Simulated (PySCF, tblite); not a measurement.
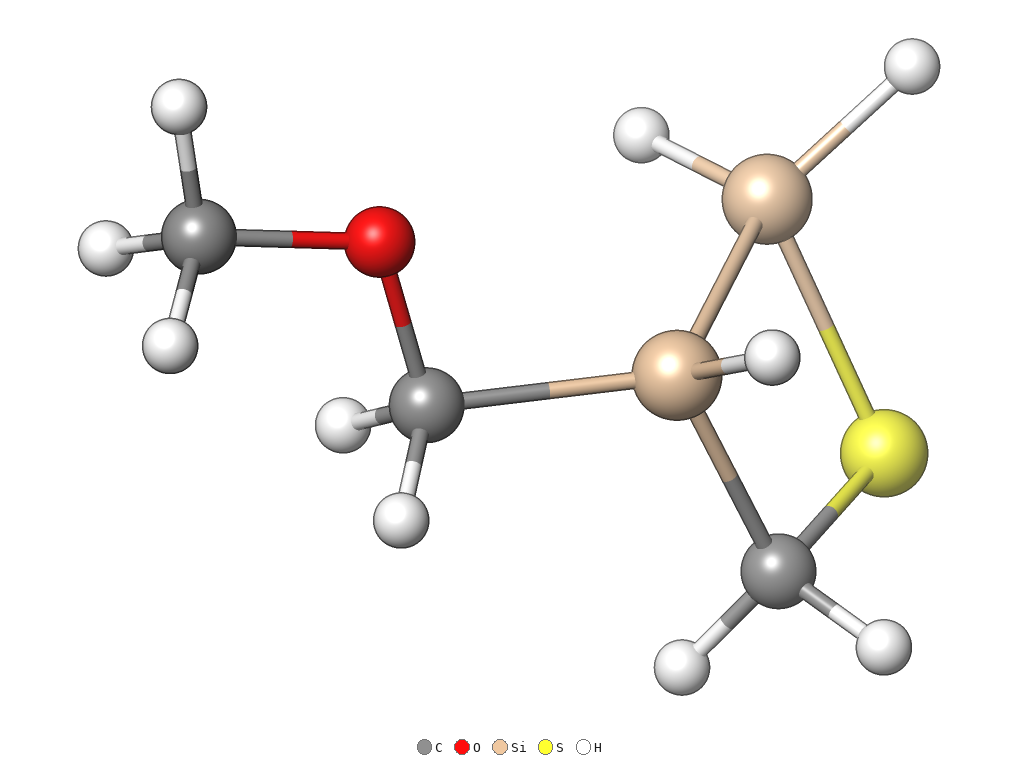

Ball-and-stick drawing of a structure. Every bond is drawn as one stick, whatever its order.

Computed geometry: GFN2-xTB optimisation. A GFN2-xTB frequency run at this geometry shows a minimum.

Description:

It has 17 atoms: 3 carbon, 10 hydrogen, 1 oxygen, 1 sulfur and 2 silicon (C3H10OSSi2). SMILES: `COC[Si@H]1CS[SiH2]1`. Independent rings (smallest set): 1 of 4 members. Among its groups: ether, Si–H bond. This geometry has C1 symmetry. Coordination, clear cases only: 3 C tetrahedral; 1 O bent; 1 S bent.

More results for the same structure follow; atom numbers are the same in all pictures, views and colours differ.

Dipole moment

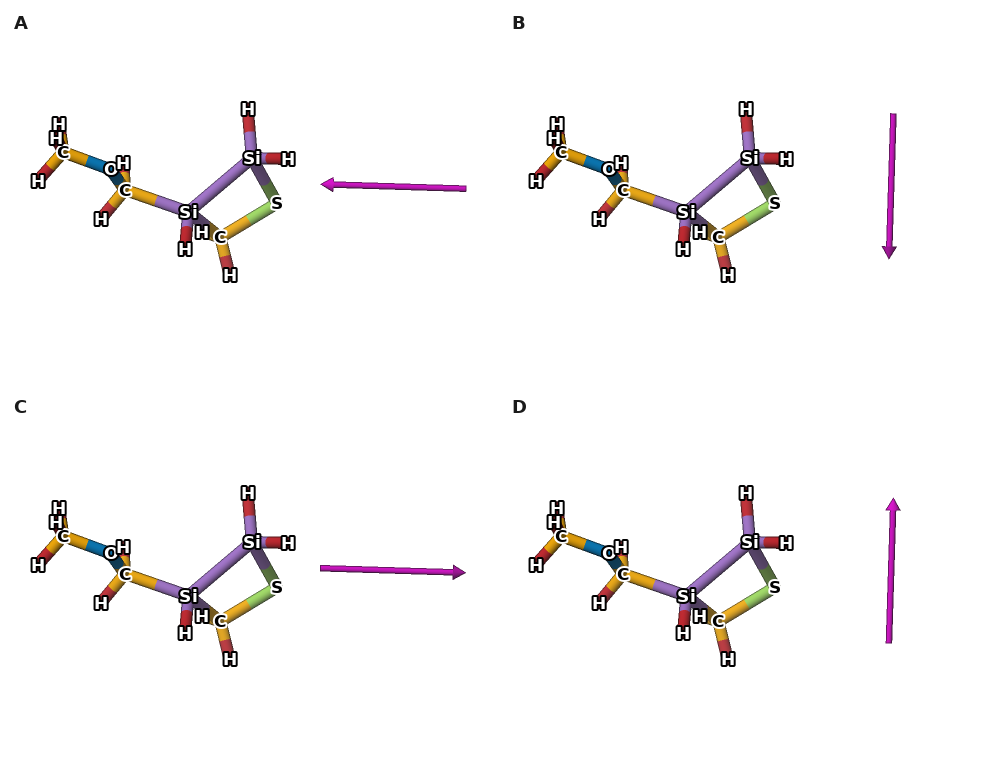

The same molecule four times, each with an arrow. A GFN2-xTB frequency run at this geometry shows a minimum. Properties computed with CAM-B3LYP/def2-SVPD, gas phase (PySCF 2.14.0).

Which arrow points along the dipole moment, from the negative to the positive end?

Answer. A. The dipole moment is 3.22 D.

NMR shielding

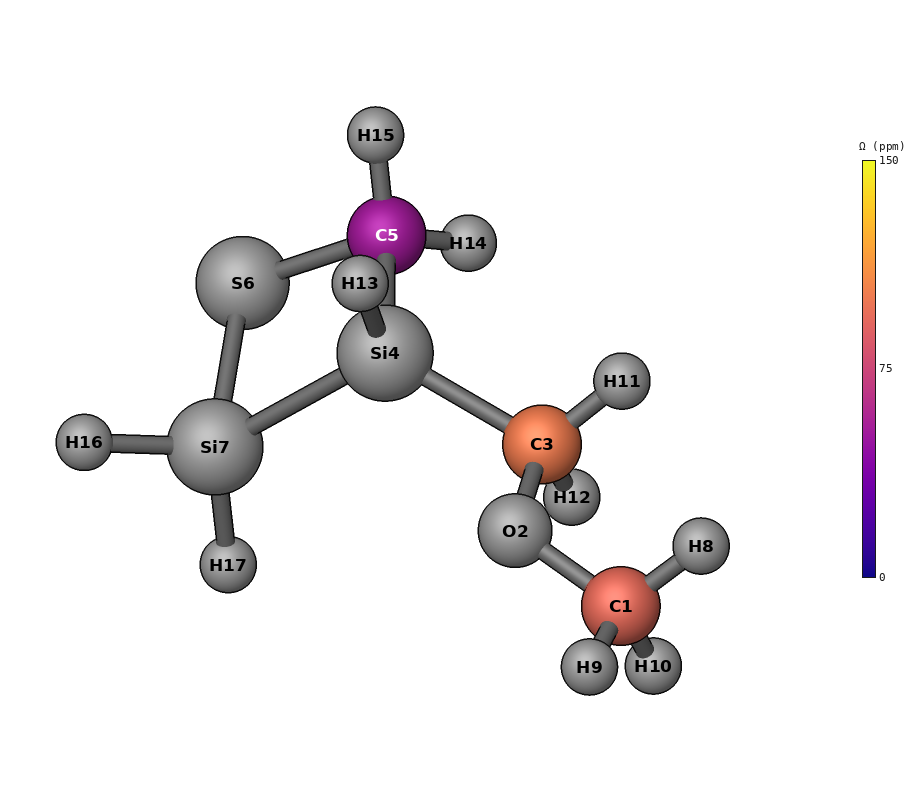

The C atoms are coloured by the span of their shielding tensor. A GFN2-xTB frequency run at this geometry shows a minimum. Properties computed with GIAO PBE0/pcSseg-1 NMR shielding, non-relativistic, gas phase (PySCF 2.14.0). Principal shieldings σ11 ≤ σ22 ≤ σ33, span Ω = σ33 − σ11, skew κ = 3(σiso − σ22)/Ω.

Give the shielding tensors of the C atoms.

```tsv
atom	σ11	σ22	σ33	σiso	Ω	κ
C1	89.9	90.4	184.0	121.4	94.1	0.99
C3	83.2	94.7	184.8	120.9	101.6	0.77
C5	144.8	167.9	197.7	170.1	52.8	0.13
```

Shieldings and span in ppm.

Ring current

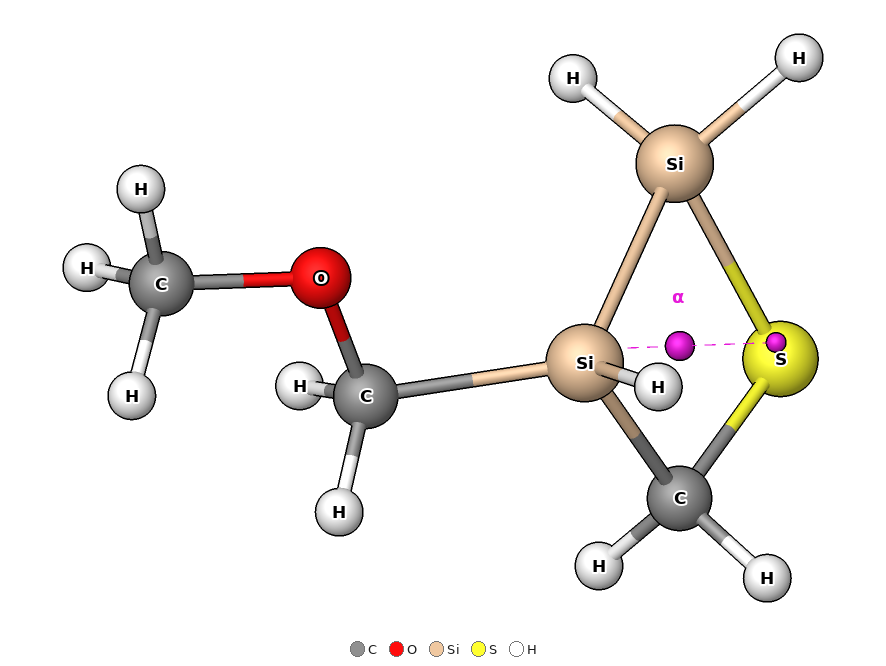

The small points mark where nucleus-independent chemical shifts (NICS) were computed: at the centre of each lettered ring and 1 Å above and below it. A GFN2-xTB frequency run at this geometry shows a minimum. Method: GIAO PBE0/pcSseg-1 NMR shielding, non-relativistic, gas phase (PySCF 2.14.0).

Give NICS(0), NICS(1) and the out-of-plane component NICS(1)zz for each ring (means of the two sides).

```csv
ring,members,NICS(0),NICS(1),NICS(1)zz
α,CSSi2,−0.2,−0.4,8.3
```

Values in ppm.

Polarisability

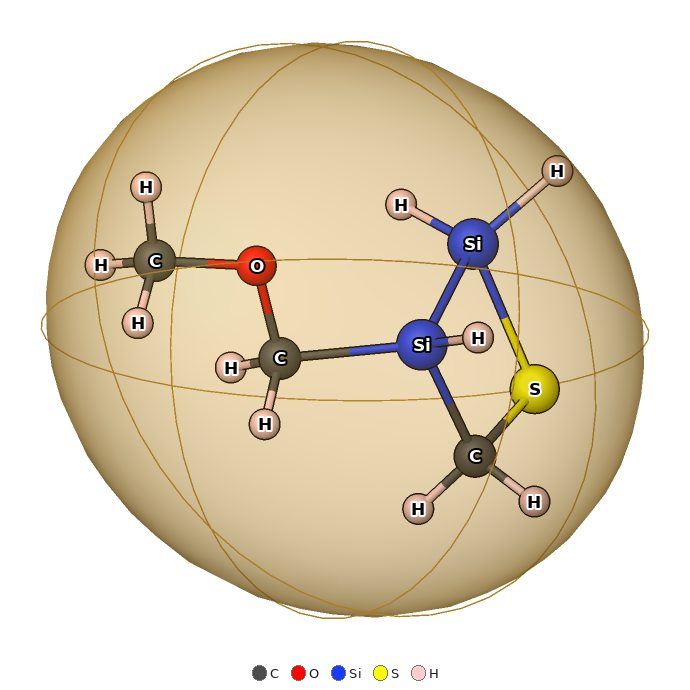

The ellipsoid shows the static dipole polarisability: its half-axes are proportional to the principal values. A GFN2-xTB frequency run at this geometry shows a minimum. Method: CAM-B3LYP/def2-SVPD (PySCF 2.14.0).

How large and how anisotropic is the polarisability?

Answer. Principal values 94.6, 113.0, 136.6 bohr³; mean 114.8 bohr³ (17.00 Å³); anisotropy 36.5 bohr³, so the longest axis is 1.44 times the shortest.

The geometry is semi-empirical. Around Si such bond lengths and angles can be off by a tenth of an ångström or more and by several degrees, and values that hang on the shape move with them.

Wall times with 17 atoms in the input: PBE0/pcSseg-1 NMR shielding in PySCF, 50 s; TDDFT CAM-B3LYP/def2-SVPD in PySCF, 2 min. They ran on one thread of Arm Neoverse V1. The times give a sense of scale, and aren't a controlled comparison. The hosts were shared, so the times are rough.
